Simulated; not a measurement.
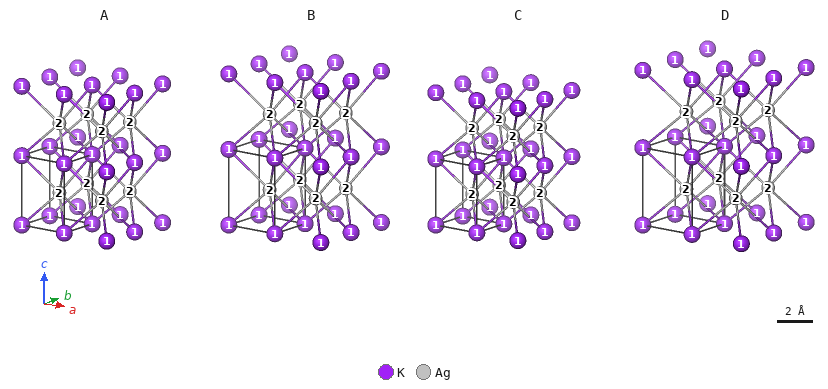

4 geometries from one relaxation of crystalline KAg (built on the tungsten carbide_187 type) (coarse preliminary run), in shuffled order. Style: ball-and-stick. Shown: the cell of the calculation, repeated 2 × 2 × 2 with one cell outlined, slightly off an axis.

Case: tungsten carbide type (P-6m2, No. 187).

All numbers below come from an electronic-structure code, DFT PBE, scalar-relativistic, plane waves, PAW. Set-up: plane-wave cutoff 420 eV; k-point mesh 6 × 6 × 4; occupations gaussian; smearing width 0.1 eV; no spin polarisation; cell and atoms relaxed; force threshold 0.04 eV/Å; at most 70 steps.

### Order the frames from highest to lowest energy.

C, A, B, D. They are steps 0, 1, 3, 8, at +432 meV per atom, +233 meV per atom, +39.8 meV per atom relative to the last. No atom moves by more than 0.005 Å relative to the cell. The volume changes by +68.7 %, with a = b 3.917 → 4.703 Å (+20.1 %), c 3.820 → 4.469 Å (+17.0 %). Near-neighbour distances that change, for instance: K1–Ag2 2.960 → 3.517 Å. The space group stays P-6m2 (No. 187). Over 6 accepted moves (8 points after the start) the energy falls by 432 meV per atom. All forces vanish by symmetry, so only the cell relaxes. Pressure: 12.77 GPa at the start and 0.04 GPa at the end. At 2 points the geometry stayed and the basis and grid were re-selected for the new cell (energy shift of 20.2 meV per atom at most each time).

Limits of the set-up: the k-point mesh may be coarse for a cell with partly filled bands.

The PBE cell relaxation behind this (2 atoms in its input) took 11 s (wall time) on one thread of Intel Xeon 6975P-C (Granite Rapids), with a peak memory of 0.41 GiB. Command: `dft run input.yaml --threads 1 --pin off --max-ram 2560MiB --backend cpu --events-out ev --progress --plain --runs-dir out`. The host was shared with other jobs. The program was a development build.
